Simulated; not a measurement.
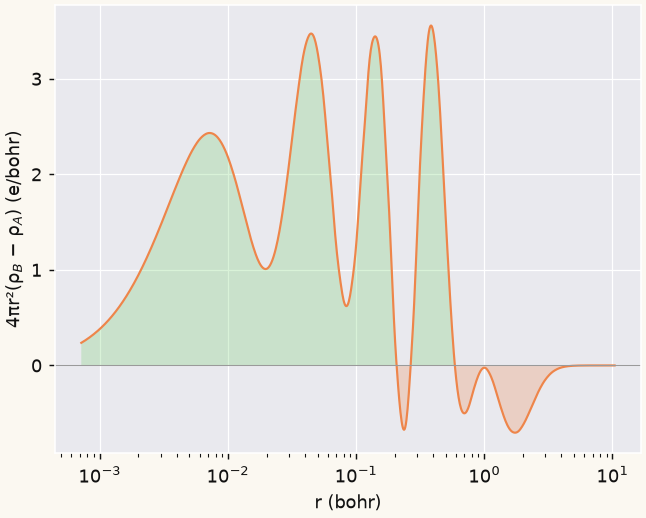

Two nuclei with the same 68 electrons, [Xe] 4f14, were computed: Lu³⁺; Yb²⁺. The calculation used the in-house radial solver at this level: scalar-relativistic Kohn-Sham, exchange-only LDA, spin-polarised, spherical densities, finite nucleus.

The plot shows the radial density of run B less that of run A; on the logarithmic r axis, areas aren't charges.

> Which run is A and which is B? Where does the charge move?

A is Yb²⁺; B is Lu³⁺. B holds 1.1 electrons more than A where the difference is positive (most at r = 0.39 bohr) and 1.1 electrons fewer where it is negative (most at r = 1.7 bohr), with no net change. The larger nuclear charge draws every shell in.

Time and hardware: of two timed runs behind this, the shorter needed 8.4 s of wall time and the longer 14 s, on one thread (processor not recorded).
